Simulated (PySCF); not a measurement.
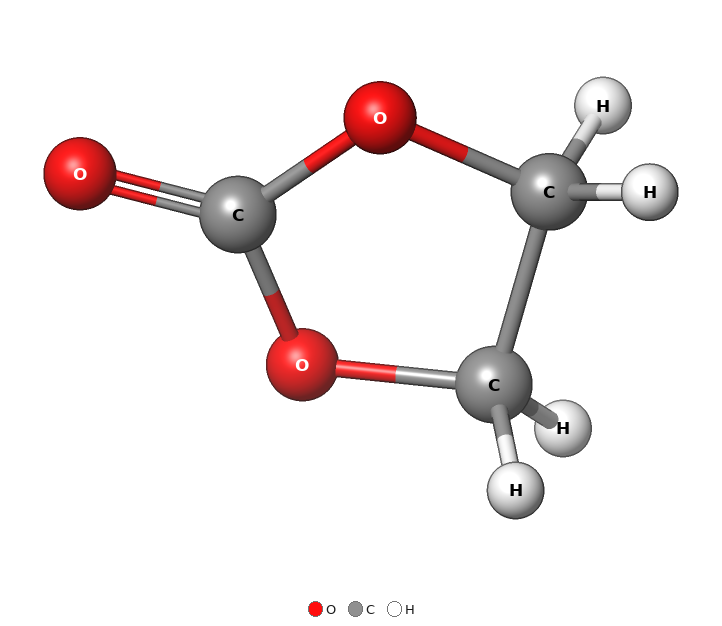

The computed structure is the end point of a PBE0-D3(BJ)/def2-SVP optimisation. No frequency run is at hand to confirm it as a minimum. Level of theory: PBE0/def2-TZVPD, gas phase (PySCF 2.14.0). Excitations: vertical, linear response.

Predict the main results.

The species is C₃H₄O₃ (`O=C1OCCO1`).
- dipole moment: 5.31 D
- HOMO energy (Kohn–Sham orbital): −8.73 eV
- LUMO energy (Kohn–Sham orbital): −0.03 eV
- HOMO–LUMO gap: 8.69 eV
- mean static polarisability: 44.9 bohr³
- lowest vertical singlet excitation: 7.15 eV
- its oscillator strength: 0.000
- brightest of the 10 lowest singlets: 8.44 eV
- its oscillator strength: 0.03

Run time: the TDDFT PBE0/def2-TZVPD run behind this (10 atoms in its input) took 46 s of wall time on one thread (processor not recorded).
